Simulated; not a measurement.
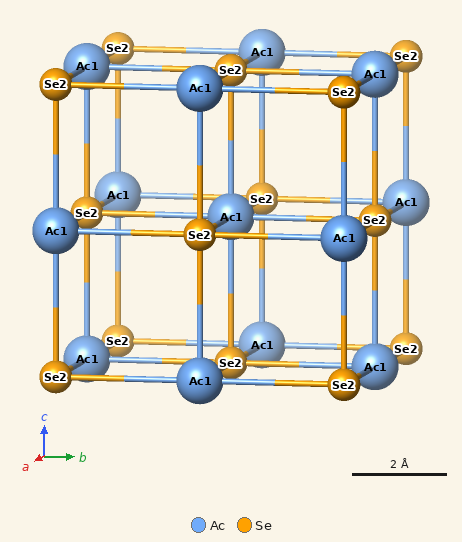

**Figure 1.** The structure (ball-and-stick view of the cell 4 times as large as that of the calculation, set on its symmetry axes, seen slightly off an axis; atoms are numbered from 1 in the order of the input). Near neighbours in the crystal (not all of them lie inside the picture): Ac has 6 Se at 3.16 Å; Se has 6 Ac at 3.16 Å.

## Run report: AcSe, single-point calculation

- system: AcSe (Fm-3m, 2 atoms in the cell)
- method: DFT, PBE, plane waves, PAW, no spin polarisation

The structure was built on a prototype by a generator; it need not be a known phase. Figures and captions count atoms from 1; the log counts them from 0 in places.

**Input**
```yaml
crystal:
  lattice:
    - [0.0, 3.1575600244, 3.1575600244]
    - [3.1575600244, 0.0, 3.1575600244]
    - [3.1575600244, 3.1575600244, 0.0]
  atoms:
    - { symbol: Ac, position: [0.5, 0.5, 0.5] }
    - { symbol: Se, position: [0.0, 0.0, 0.0] }
basis:
  ecutwfc: 600
  ecutrho_ratio: 5
kpoints:
  mp_grid: { grid: [10, 10, 10] }
hamiltonian:
  xc: pbe
scf:
  occupations: { method: gaussian, width: 0.05 }
  algorithm: direct_min
output:
  forces: true
  stress: true
  write_density: true
  write_potential: true
  elf: true
  volumetric_format: npy
```

Machine: 2 threads of Intel Xeon (Granite Rapids), 176 GiB of memory available, shared host.

Run as:
```bash
dft run input.yaml --threads 2 --pin off --max-ram 3072MiB --backend cpu --events-out ev --progress --plain --runs-dir out
```

**Log**
```
Engine: dft, x86_64-unknown-linux-gnu
Pseudopotentials: kind: paw
Pseudopotential: Ac, paw, valence charge 21, recommended cutoff 590 eV (normal), Ac.paw
Pseudopotential: Se, paw, valence charge 16, recommended cutoff 420 eV (normal), Se.paw
Functional definition: PBE
  parameter kappa = 0.804
  parameter beta = 0.06672455060314922
  exchange = pbe_x(kappa = kappa, mu = beta*pi^2/3)
  correlation = pbe_c(beta = beta)
Crystal: 2 atoms, lattice volume = 62.963 Å³
Basis set: ecut = 600 eV, 2085 PW (Γ), exchange–correlation on 80×80×80 points (8 copies of the dense FFT grid, shifted against one another)
Bands: 23, of which v1, the nominal top of the filled ones, is band 19 counted from 1 (18 counted from 0)
Symmetry: 48 space group operations
Space group: Fm-3m (ITA 225), of the structure as read, at distance tolerance 4.0e-5 Å
k-points: 47 of 1000
Non-local potential: Ac, projectors of the file, l = 0: 3, l = 1: 3, l = 2: 3, l = 3: 3
Non-local potential: Se, projectors of the file, l = 0: 2, l = 1: 2, l = 2: 3, l = 3: 1
PAW form: soft (Blöchl's): semilocal exchange-correlation on the pseudo side does not see the compensation charge
PAW one-centre angular grid: Ac, 590 points (default); XC on 64 Gauss nodes
PAW one-centre angular grid: Se, 590 points (default); XC on 64 Gauss nodes
Initial density: superposition of atomic densities (chi_scale 0.1, normalization cell, long waves kept (reshape's long-wave potential 0.00 eV rms))
Initial wavefunctions: pseudopotential atomic-orbital guess
Functional: x = pbe(κ = 0.804, μ = 0.2195149727645171), c = pbe(β = 0.06672455060314922)
iter 1 solved again at ethr=1.61e-2 eV; its pass at ethr=1.00e-1 eV (dr2=5.95e0 eV) is discarded
SCF iter   1: F=—  HF=-21509.730467 eV  |F-HF|=—  |Δ(HF+E_count)|=         —  Δρ=6.97e-2  dr2=6.24e0  ethr=1.61e-2  ⟨swp⟩=7.7  Hψ=5836  notcnv=1
preconditioner: auto → Kerker (q_TF=auto, 2.497 Å⁻¹)  [metal: Δε(μ)=0.025 eV  Ē_g=11.637 eV  σ=0.050 eV  W_gap=0.27  n_scr=14 (ndim 8)  ℏωp=18.1 eV  f_vac=0.000  D(μ)=1.63/eV (n_scr^D=14)]
SCF iter   2: F=—  HF=-21510.984193 eV  |F-HF|=—  |Δ(HF+E_count)|=    1.25e0  Δρ=8.53e-2  dr2=8.86e0  ethr=1.61e-2  ⟨swp⟩=5.8  Hψ=3356  notcnv=0  defer=20
preconditioner: auto → none  [insulator: Δε(μ)=0.097 eV  Ē_g=12.847 eV  σ=0.050 eV  W_gap=0.53  n_scr=14 (ndim 8)  ℏωp=18.1 eV  f_vac=0.000  D(μ)=0.79/eV (n_scr^D=0)  ε∞_Penn≈3.0]
iter 3 solved again at ethr=1.65e-4 eV; its pass at ethr=1.61e-2 eV (dr2=6.12e-2 eV) is discarded
SCF iter   3: F=—  HF=-21507.428364 eV  |F-HF|=—  |Δ(HF+E_count)|=    3.56e0  Δρ=7.81e-3  dr2=5.67e-2  ethr=1.65e-4  ⟨swp⟩=7.2  Hψ=6107  notcnv=0  defer=61
SCF iter   4: F=—  HF=-21507.395123 eV  |F-HF|=—  |Δ(HF+E_count)|=   3.32e-2  Δρ=2.62e-4  dr2=2.85e-5  ethr=1.53e-4  ⟨swp⟩=3.6  Hψ=2282  notcnv=0  defer=25
SCF iter   5: F=—  HF=-21507.395289 eV  |F-HF|=—  |Δ(HF+E_count)|=   1.66e-4  Δρ=1.13e-4  dr2=4.22e-6  ethr=7.71e-8  ⟨swp⟩=5.9  Hψ=4117  notcnv=0  defer=11
SCF iter   6: F=—  HF=-21507.395281 eV  |F-HF|=—  |Δ(HF+E_count)|=   8.65e-6  Δρ=2.48e-5  dr2=4.49e-7  ethr=1.14e-8  ⟨swp⟩=4.5  Hψ=3066  notcnv=0  defer=5
SCF iter   7: F=-21507.395280 eV  HF=-21507.395280 eV  |F-HF|=2.38e-8  |Δ(HF+E_count)|=   7.81e-7  Δρ=4.49e-6  dr2=8.71e-9  ethr=1.21e-9  ⟨swp⟩=4.1  Hψ=2639  notcnv=0  defer=4
the search or the solves at the SCF's close seem to have found levels that the self-consistency loop had missed (the run counts 1). By its estimate they hold under 1e-12 electrons; where the run keeps them, the occupations were computed again with them
SCF 1 converged in 7 iterations: F = -21507.395280 eV  dr2 = 8.71e-9
  Residual-converged pass: ⟨swp⟩=8.4  Hψ=6455  notcnv=0  max |occ|·‖R‖ = 1.0e-8 eV (tolerance 1.0e-8 eV)  dr2=1.03e-8  dr2_onsite=2.32e-8  max |Δocc| = 9.4e-9
  greatest PAW one-centre occupation: 1.000 electrons in one spin orbital (limit 2), on the Se atom at site 1 (counted from 0), in its partial waves of l = 2
SCF converged after 7 iterations
Stability not checked: this state was not tested for a lower state beside it, because a direct minimisation reached the state, and no test of it is asked (direct_minimisation; see scf.lower_state_search)
Free energy (F): -21507.395280 eV
Harris-Foulkes:  -21507.395280 eV  (|F-HF|=2.38e-8)
Internal energy: -21507.394598 eV  (E = F + TS)
E sigma→0 (E₀):  -21507.394939 eV
Entropy (-TS):   -0.000682 eV (-0.341 meV/atom)
Fermi energy:    13.467020 eV
--- Per-component energies (eV) ---
  E_band       = -961.994423
  E_kinetic    = 516.868617
  E_local      = -5616.719795  (includes V_loc(G=0)·N_el)
  E_nonlocal   = 34.640191
  E_hartree    = 2321.893473
  E_xc         = -723.491851
  E_vxc        = -322.616309  (∫ρ·V_xc dr)
  E_paw        = -13562.359174  (= ΣΔE_a)
  E_vpaw       = -217.952984  (= ΣTr[D̂ρ^β])
  E_aug_tail   = 0.000631  (compensation charges beyond the density's cutoff)
  E_ewald      = -4478.226690
  E_smearing   = -0.000682  (= −TS)
  E_closure    = -0.000000  (closes the sum)
  Σ components = -21507.395280   (vs F -21507.395280, Δ=0.00e0)
--- Forces (eV/Å), atoms counted from 1 ---
  atom   1  Ac     0.00000000    -0.00000000     0.00000000
  atom   2  Se     0.00000000    -0.00000000    -0.00000000
  max |Σ_I F_I| component: 2.99e-28 eV/Å
--- Stress (GPa, compression-positive) ---
       -0.000702       0.000000       0.000000
        0.000000      -0.000702      -0.000000
       -0.000000       0.000000      -0.000702
  P = ⅓ Tr σ = -0.0007 GPa (-0.007 kbar)
--- Band table (eV; the first three rows and the last of 47) ---
  k-point 0: bands = ["-61.7762", "-61.7762", "-61.7701", "-61.7701", "-61.7701", "-35.1825", "-35.1825", "-35.1744", "-35.1744", "-35.1744", "-22.5848", "-2.1967", "-2.1967", "-2.1967", "-0.8368", "10.1750", "10.1750", "10.1750", "13.1737", "13.6151", "13.6151", "13.6151", "14.6838"]
  k-point 1: bands = ["-61.7762", "-61.7762", "-61.7701", "-61.7701", "-61.7701", "-35.1825", "-35.1825", "-35.1744", "-35.1744", "-35.1744", "-22.5824", "-2.3964", "-2.2005", "-2.2005", "-0.6105", "9.7551", "9.9998", "9.9998", "13.5019", "13.7622", "13.7622", "13.7937", "15.0082"]
  k-point 2: bands = ["-61.7762", "-61.7762", "-61.7700", "-61.7700", "-61.7700", "-35.1825", "-35.1825", "-35.1744", "-35.1744", "-35.1744", "-22.5762", "-2.7664", "-2.2105", "-2.2105", "-0.1688", "8.9745", "9.6168", "9.6168", "13.5505", "14.1778", "14.1778", "14.9692", "15.8249"]
  k-point 46: bands = ["-61.7762", "-61.7762", "-61.7700", "-61.7700", "-61.7700", "-35.1826", "-35.1825", "-35.1744", "-35.1744", "-35.1743", "-22.5514", "-2.6988", "-2.6505", "-2.5452", "-0.1196", "8.8419", "9.7318", "9.7792", "13.2879", "14.7117", "16.2221", "16.6447", "17.3439"]
```

**File rho_z.tsv**
```
# z_ang	rho[e/angstrom^3]
# format = dft-planar-average/11
# lattice	0.000000000	3.157560024	3.157560024
# lattice	3.157560024	0.000000000	3.157560024
# lattice	3.157560024	3.157560024	0.000000000
# sites	2
# site	89	3.157560024	3.157560024	3.157560024
# site	34	0.000000000	0.000000000	0.000000000
0.000000	1.175161e0
0.111637	1.109750e0
0.223273	9.416782e-1
0.334910	7.348780e-1
0.446546	5.480977e-1
0.558183	4.100993e-1
0.669820	3.220879e-1
0.781456	2.728147e-1
0.893093	2.506886e-1
1.004729	2.478557e-1
1.116366	2.596059e-1
1.228003	2.840469e-1
1.339639	3.224539e-1
1.451276	3.757154e-1
1.562912	4.569106e-1
1.674549	5.951806e-1
1.786186	7.560994e-1
1.897822	8.445745e-1
2.009459	8.922561e-1
2.121095	1.001560e0
2.232732	1.078032e0
2.344369	1.001560e0
2.456005	8.922561e-1
2.567642	8.445745e-1
2.679279	7.560994e-1
2.790915	5.951806e-1
2.902552	4.569106e-1
3.014188	3.757154e-1
3.125825	3.224539e-1
3.237462	2.840469e-1
3.349098	2.596059e-1
3.460735	2.478557e-1
3.572371	2.506886e-1
3.684008	2.728147e-1
3.795645	3.220879e-1
3.907281	4.100993e-1
4.018918	5.480977e-1
4.130554	7.348780e-1
4.242191	9.416782e-1
4.353828	1.109750e0
```

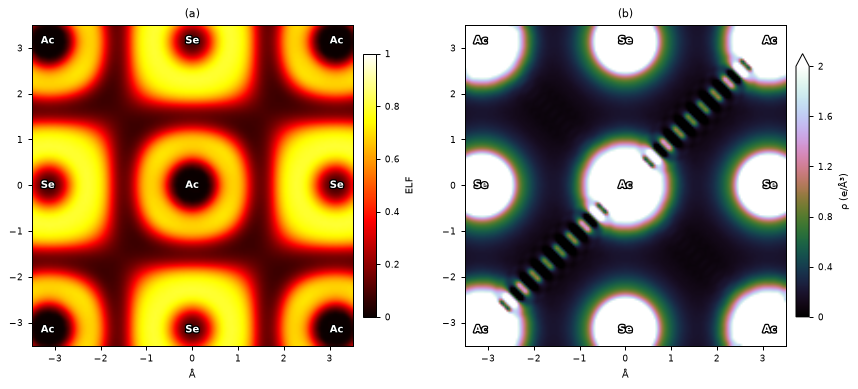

**Figure 2.** (a) electron localisation function; (b) valence charge density (pseudo) on the (001) plane of the conventional cell. Atoms in the plane: Ac and Se. Ac–Se (3.16 Å): ρ is about 0.2 e/Å³ halfway; the ELF peaks at about 0.80 in the valence shell of Se, 0.9 Å from its nucleus, and drops to about 0.15 between the two atoms; a polar contact without a shared pair, in a metal. The density dies away to nearly zero in the voids. The strong features right at Ac lie inside the PAW spheres (semicore, d or f shells) and say nothing about bonding. The fields are those of the smooth PAW valence density.

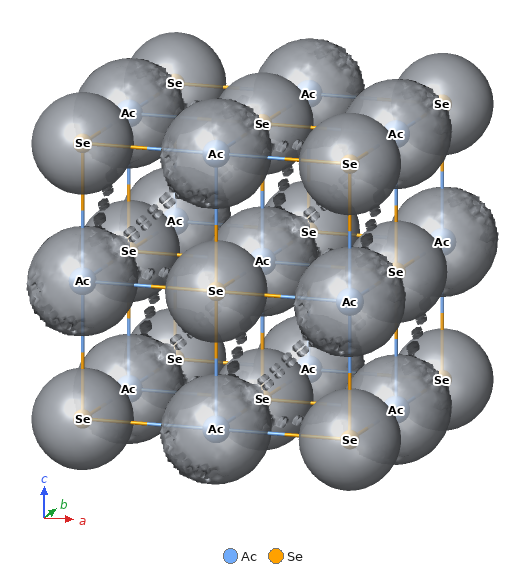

**Figure 3.** Isosurface of the valence pseudo-density at 0.4 e/Å³ (grey), seen slightly off an axis. Sticks mark near contacts. The outline is the cell set on symmetry axes. At this value the density breaks into separate islands; it holds about 80 % of the electrons treated as valence (semicore included). It is pinched off along the Ac–Se (3.16 Å) contacts. On the grid the lowest density along these lines, outside the cores, is 0.2 e/Å³ (Ac–Se, 3.16 Å).

**Results in brief**

- outcome: converged
- space group (tolerance 0.01 Å): Fm-3m (225)
- electrons treated: 37
- free energy: −21507.3953 eV
- Fermi energy: 13.467 eV
- pressure: 0.00 GPa
- largest force (length of the vector): under 0.001 eV/Å
- wall time: 7.7 s (CPU time 15 s)
- peak memory: 0.64 GiB

Settings chosen away from the usual ones: scf.algorithm = "direct_min". Spin–orbit coupling is left out, which matters for Ac.
